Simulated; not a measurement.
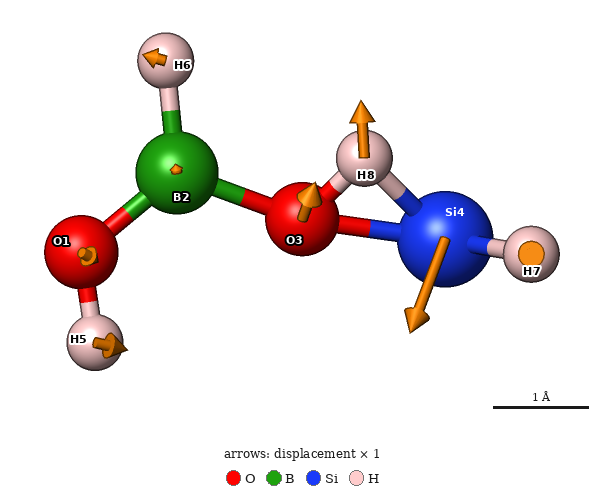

This is a relaxation of BSiH4O2 (charge +1). The starting structure is drawn; orange arrows show the displacements, at their true length. The two geometries are superimposed by the best rigid fit.

A ball-and-stick model, seen face on.

All numbers below come from an electronic-structure code, RKS PBE-D4/def2-SVP. Settings: force threshold 0.03 eV/Å; at most 250 steps.

### Which element moves most?

Silicon: up to 1.19 Å, against 0.62 Å for hydrogen.

### What did the optimiser do to the structure, and how much energy did it gain?

The largest move after the best rigid fit is that of Si4, 1.19 Å. By element the largest moves are Si 1.19 Å, H 0.62 Å, O 0.52 Å, B 0.10 Å. Some distances before and after: Si4–H8 1.349 → 2.525 Å, O3–Si4 1.546 → 1.888 Å, Si4–H7 1.469 → 1.533 Å, B2–O3 1.427 → 1.489 Å. Bonds break, among them: Si4–H8 (1.35 → 2.52 Å). Among the angles between lasting bonds that change: Si4–O3–H8 59.7° → 119.5°, B2–O3–Si4 167.9° → 128.8°, O3–Si4–H7 118.1° → 88.2°. Over 12 accepted moves (13 points after the start) the energy falls by 503.3 kJ/mol. Largest force component: 16 eV/Å at the start, 0.0062 eV/Å at the end. The line search rejected the trial step at point 10 of the run, counted from 0.

Time and hardware: the run behind this (8 atoms in its input) took 17 s of wall time on 2 threads of Arm Neoverse V2. Launch command: `dft run in.yaml --threads 2 --pin off --events-out ev --progress --plain --max-ram 4352MiB`. The host was shared with other jobs. The program was a development build.
